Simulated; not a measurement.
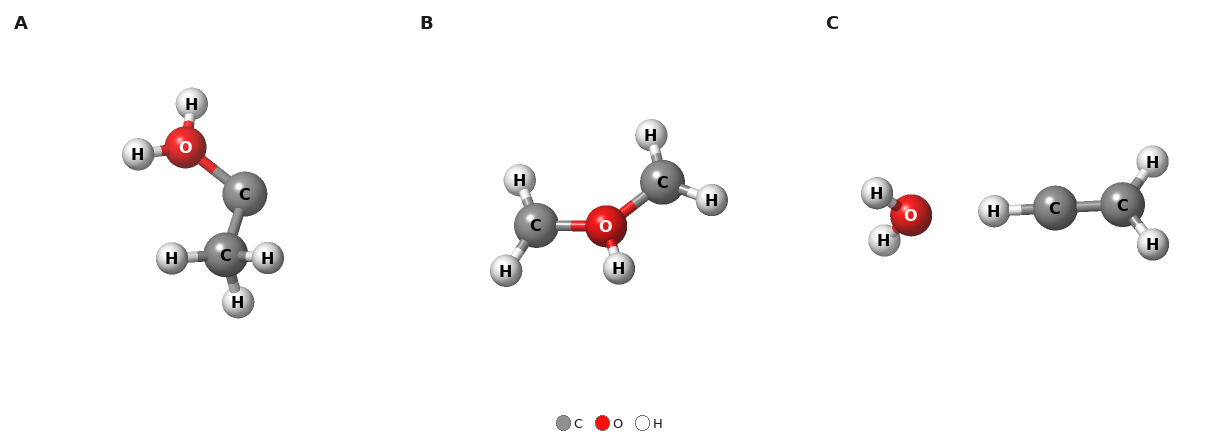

3 stationary structures of one formula. State: charge +1, singlet. Geometries: PBE0-D4/def2-TZVP. Electronic energies: RHF-CCSD(T) (frozen core)/def2-TZVPP, without zero-point energy. No frequency run is at hand to confirm each as a minimum. Each is one conformer, not always the lowest.

**Which structure is the most stable?**

C is lowest; A lies 0.905 eV above it (Cs), B lies 2.045 eV above it (C2v).

Run times: 3 timed runs behind this (CCSD(T)/def2-TZVPP; inputs of 8 atoms) took 20 to 36 s of wall time each, on 2 threads of Arm Neoverse V1. The hosts were shared, and the program was a development build.
